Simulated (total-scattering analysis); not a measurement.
# Neighbours in liquid B₂O₃

Liquid B₂O₃ at 1500 K, in a periodic box of 70 atoms; ab initio molecular dynamics, DFT, PBE, plane waves, PAW, Nose-Hoover chain, no spin, fixed volume, run in the unnamed code. The density is 1.55 g/cm³, the mean pressure −2.3 GPa. All curves are averages over 0.8 ps. Such a short run of a small cell gives bond lengths well, but not slow rearrangements or the number of rare bonds. It starts from the last frame of a classical run.

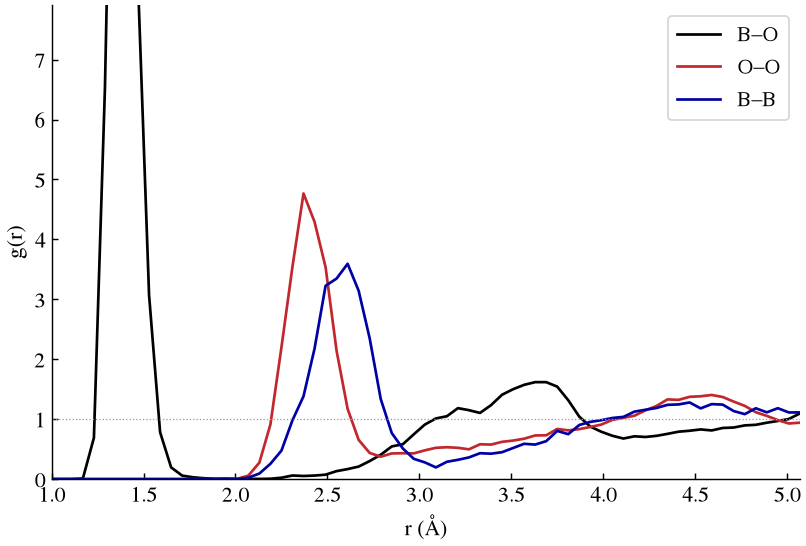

The first peak of B–O runs out of the frame, up to g = 16.

## Read from the plot

1. How far apart are the nearest B–O neighbours?
2. Up to what distance does the first shell of O around B reach?
3. Each B has 3.00 O neighbours in that shell. The sample holds 40.0 % B and 60.0 % O atoms. How many B surround each O?

## Answers

1. 1.38 Å, where the B–O curve has its first maximum (its top lies above the frame).
2. To the first minimum, 1.78 Å.
3. 3.00 × 40.0/60.0 = 2.00, since both counts are of the same pairs.

Values given without a source come from calculations.

The run (unnamed code, dynamics of 1037 steps, PBE, B2O3, 70 atoms, k-mesh 1×1×1, cutoff 420 eV) took 59 min on 4 threads of Arm Neoverse V2, shared host.
